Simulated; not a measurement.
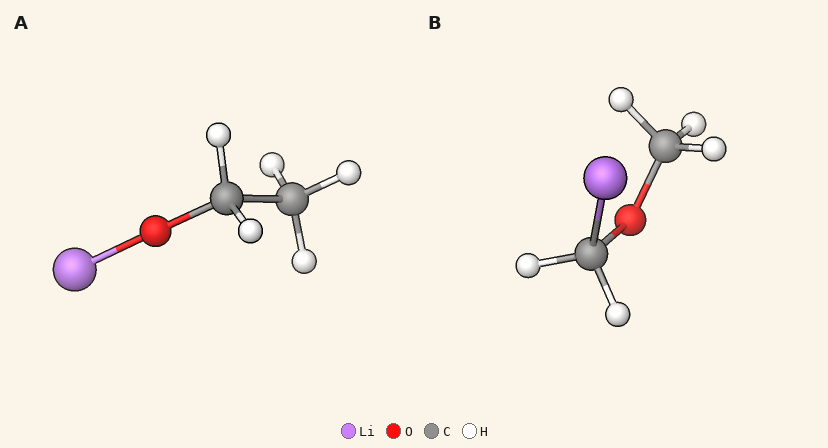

2 stationary structures of one formula. Geometries: PBE0-D4/def2-TZVP. Electronic energies: RHF-CCSD(T) (frozen core)/def2-TZVPP, without zero-point energy. No frequency run is at hand to confirm each as a minimum. Each is one conformer, not always the lowest.

Question: How are they related?

Answer: They are constitutional isomers of C2H5LiO: A `[Li][O]CC`, B `[Li][CH2]OC`.

Question: Rank them by energy, lowest first.

Answer: A is lowest; B lies 244.3 kJ/mol above it.

Give E(B) − E(A) in kJ/mol at these levels too: PBE-D4/def2-TZVPP; ωB97M-V/def2-TZVPP; r2SCAN-D4/def2-TZVPP; B3LYP-D4/def2-TZVPP; RHF-CCSD(T) (frozen core)/def2-TZVPP; PBE0-D4/def2-TZVP; PBE0-D4/def2-TZVPP.

| level | E(B) − E(A) (kJ/mol) |
| --- | --- |
| PBE-D4/def2-TZVPP | +238.6 |
| ωB97M-V/def2-TZVPP | +242.5 |
| r2SCAN-D4/def2-TZVPP | +246.3 |
| B3LYP-D4/def2-TZVPP | +247.4 |
| RHF-CCSD(T) (frozen core)/def2-TZVPP | +244.3 |
| PBE0-D4/def2-TZVP | +243.2 |
| PBE0-D4/def2-TZVPP | +244.0 |

Run times: 14 timed runs behind this (inputs of 9 atoms) took 1.9 to 47 s of wall time each (median 3.6 s), on 2 threads of Arm Neoverse V1 or Arm Neoverse V2. The hosts were shared, and the program was a development build.
